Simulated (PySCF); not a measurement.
## NMR shielding calculation of C$_{6}$H$_{11}$FO

- system: C$_{6}$H$_{11}$FO, SMILES C[C@H](C=O)[C@H](C)CF
- method: GIAO B97-2/pcSseg-1 NMR shielding, non-relativistic, IEF-PCM methanol (PySCF 2.14.0)

The geometry comes from this level: GFN2-xTB. Figures and captions count atoms from 1; the log counts them from 0 in places.

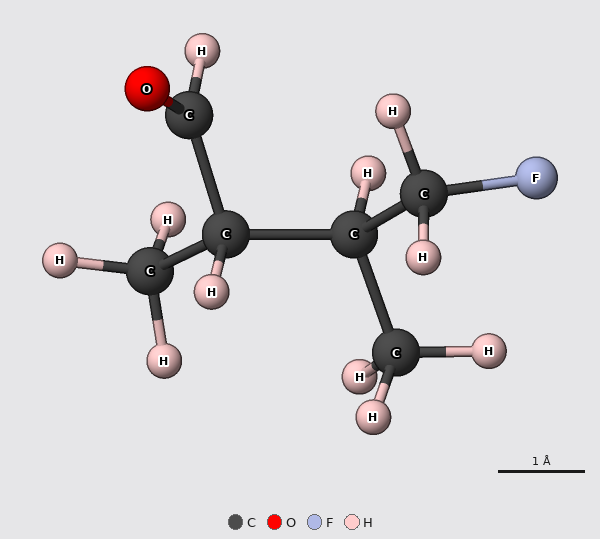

**Figure 1.** The structure as given in the input (ball-and-stick view, seen at a tilt). Bond lengths as drawn: C–C 1.51 to 1.54 Å, C–F 1.37 Å, C–H 1.09 to 1.11 Å and C–O 1.20 Å.

The input:
```
{"job": {"xc": "B97-2", "basis": "pcSseg-1", "solvent": "methanol", "kind": "nmr", "pop": false}, "charge": 0, "multiplicity": 1}
C      1.853979     0.728149     0.123674
C      0.769282    -0.318901     0.395181
C      1.127219    -1.545932    -0.403232
O      1.414706    -2.615545     0.053037
C     -0.631191     0.175345    -0.007670
C     -1.041043     1.438716     0.745961
C     -1.651063    -0.934202     0.256394
F     -2.873312    -0.586891    -0.264411
H      1.726884     1.586331     0.776505
H      2.837445     0.302323     0.310402
H      1.811372     1.062717    -0.910495
H      0.771422    -0.581228     1.457879
H      1.129898    -1.370156    -1.498027
H     -0.638982     0.386121    -1.083051
H     -0.922790     1.299158     1.818455
H     -2.085403     1.660224     0.539421
H     -0.447057     2.292576     0.434198
H     -1.362258    -1.875636    -0.222394
H     -1.798913    -1.093918     1.329295
```

The first line tells a small driver script what to run in PySCF; the rest is the geometry in Å.

Launch command:
```bash
OMP_NUM_THREADS=1 python <driver script> task.json out
```

The program's output:
```
coarse grid: 15512 points
cycle   1  E = -409.9370201451  dE =  8.540e-01  |g| = 8.871e-01  |ddm| = 3.680e+00
cycle   2  E = -409.6270246136  dE =  3.100e-01  |g| = 1.566e+00  |ddm| = 1.787e+00
cycle   3  E = -410.0758443155  dE = -4.488e-01  |g| = 1.908e-01  |ddm| = 1.305e+00
cycle   4  E = -410.0831785794  dE = -7.334e-03  |g| = 6.043e-02  |ddm| = 1.769e-01
cycle   5  E = -410.0838093808  dE = -6.308e-04  |g| = 1.512e-02  |ddm| = 4.712e-02
cycle   6  E = -410.0838517850  dE = -4.240e-05  |g| = 4.291e-03  |ddm| = 1.327e-02
cycle   7  E = -410.0838549082  dE = -3.123e-06  |g| = 1.185e-03  |ddm| = 3.380e-03
final grid: 149152 points
cycle   8  E = -410.1409904803  dE = -8.954e-05  |g| = 7.995e-03  |ddm| = 3.865e-02
cycle   9  E = -410.1409770196  dE =  1.346e-05  |g| = 1.198e-02  |ddm| = 1.319e-02
cycle  10  E = -410.1410001970  dE = -2.318e-05  |g| = 1.719e-03  |ddm| = 8.474e-03
cycle  11  E = -410.1410007290  dE = -5.321e-07  |g| = 3.371e-04  |ddm| = 1.240e-03
cycle  12  E = -410.1410007435  dE = -1.450e-08  |g| = 1.393e-04  |ddm| = 2.662e-04
cycle  13  E = -410.1410007477  dE = -4.206e-09  |g| = 1.421e-05  |ddm| = 1.102e-04
cycle  14  E = -410.1410007478  dE = -3.945e-11  |g| = 5.664e-06  |ddm| = 1.660e-05
```

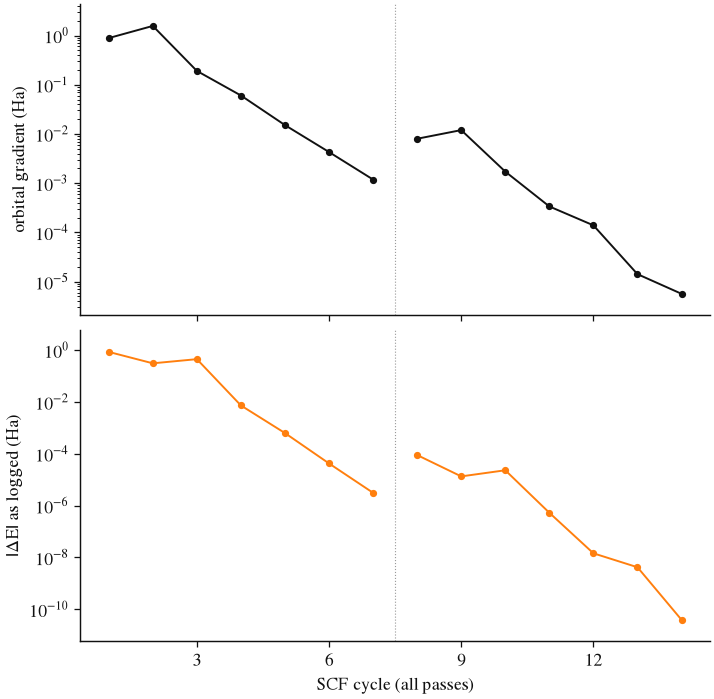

**Figure 2.** Convergence of the self-consistent field: orbital gradient and size of the energy change against the SCF cycle. The dotted line marks the change from a coarse to the final integration grid. The first 7 cycles use a coarse grid, the final grid takes over at cycle 8, and the field converges after 14 cycles in all.

```
converged SCF energy = -410.1410007478

GIAO shielding tensors (ppm)
atom      isotropic    diamagn.    paramagn.     s11        s22        s33       span
  0 C      172.280     247.357     -75.077    159.481    172.217    185.143     25.662
  1 C      133.896     251.696    -117.800    112.030    127.562    162.095     50.066
  2 C      -27.041     251.608    -278.649   -121.895    -44.637     85.410    207.305
  3 O     -288.586     399.287    -687.873   -828.736   -384.867    347.845   1176.581
  4 C      147.334     248.898    -101.565    132.018    145.963    164.019     32.001
  5 C      170.904     247.645     -76.742    155.103    170.001    187.607     32.504
  6 C       96.591     245.870    -149.279     59.488     81.960    148.324     88.836
  7 F      424.913     472.773     -47.861    388.260    431.767    454.711     66.450
  8 H       30.164      30.545      -0.381     25.357     29.608     35.528     10.171
  9 H       30.804      29.076       1.728     26.046     28.149     38.216     12.170
 10 H       30.643      30.777      -0.134     26.356     29.003     36.570     10.213
 11 H       30.207      34.206      -3.999     27.560     29.732     33.330      5.771
 12 H       22.042      30.081      -8.039     18.381     21.563     26.182      7.801
 13 H       29.727      33.653      -3.926     26.666     28.481     34.034      7.367
 14 H       31.215      31.097       0.118     27.342     28.761     37.542     10.199
 15 H       30.178      29.872       0.306     25.195     29.086     36.253     11.058
 16 H       30.430      30.998      -0.568     25.458     29.413     36.418     10.960
 17 H       27.167      30.583      -3.416     21.844     29.284     30.373      8.529
 18 H       27.462      30.620      -3.158     22.972     28.778     30.635      7.663
```

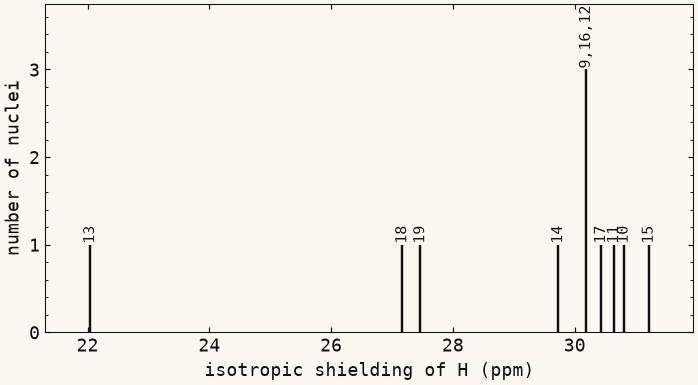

**Figure 3.** Isotropic shieldings of the hydrogen nuclei in this fixed geometry, labelled by atom number; shielding grows to the right, so chemical shift grows to the left. The least shielded is H13 (22.0 ppm), the most shielded H15 (31.2 ppm).

Summary:

- outcome: converged
- total energy: −410.141001 hartree
- HOMO: −7.12 eV
- LUMO: −0.72 eV
- dipole moment: 3.31 D
- isotropic shielding, C: −27.0 to 172.3 ppm
- isotropic shielding, O: −288.6 ppm
- isotropic shielding, F: 424.9 ppm
- isotropic shielding, H: 22.0 to 31.2 ppm
- hardware: 1 CPU thread, shared host
- wall time: 28 s
- peak memory: 0.99 GiB

Hardware used: one thread of Arm Neoverse V1. The machine was shared with other jobs.
